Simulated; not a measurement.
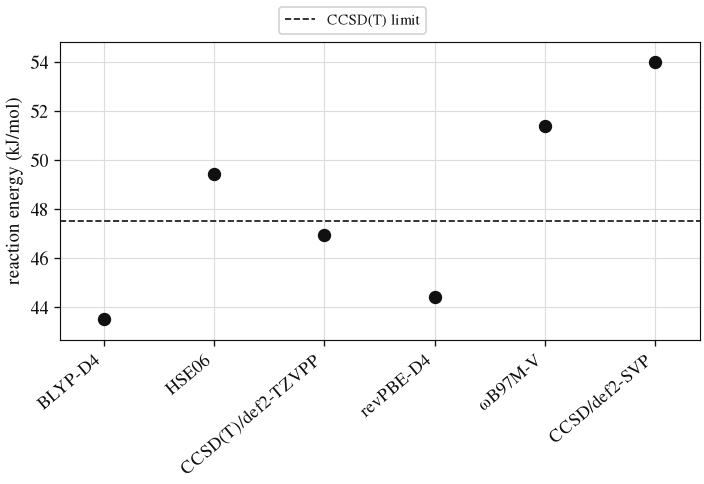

Electronic reaction energy of C₂H₈BFSi (B[SiH](C)CF) + SnH₃SeCl ([Cl][SnH2][SeH]) → CH₅ClSeSn (C[Se][SnH2][Cl]) + CH₆BFSi (B[SiH2]CF) (SMILES in brackets) at several levels (functionals in def2-TZVPP unless a basis is named), isolated molecules at PBE0-D4 triple-zeta geometries, minima by their frequencies, no zero-point or thermal terms. The line is frozen-core CCSD(T) at the basis limit (MP2 extrapolated from triple and quadruple zeta, plus CCSD(T) less MP2 in a smaller set). No dispersion term is added to HSE06. The distance of CCSD(T)/def2-TZVPP and CCSD/def2-SVP to the limit includes basis error. Core potentials past Kr.

Q: Which level comes closest to the line (CCSD(T) limit), and which misses most?

A: Closest CCSD(T)/def2-TZVPP (46.9 kJ/mol), against 47.5 kJ/mol; farthest CCSD/def2-SVP (54.0 kJ/mol).

Q: Give the values.

A:
```tsv
level	kJ/mol	less CCSD(T) limit
BLYP-D4	43.5	−4.0
HSE06	49.4	1.9
CCSD(T)/def2-TZVPP	46.9	−0.6
revPBE-D4	44.4	−3.1
ωB97M-V	51.4	3.9
CCSD/def2-SVP	54.0	6.5
CCSD(T) limit	47.5	0.0
```

Known limits of this run: no scalar relativity up to krypton; outer-core shells are correlated without core-valence functions, which makes the correlated values less sure; spin-orbit coupling is left out, and with Sn it can shift these values; one conformer of each flexible molecule.
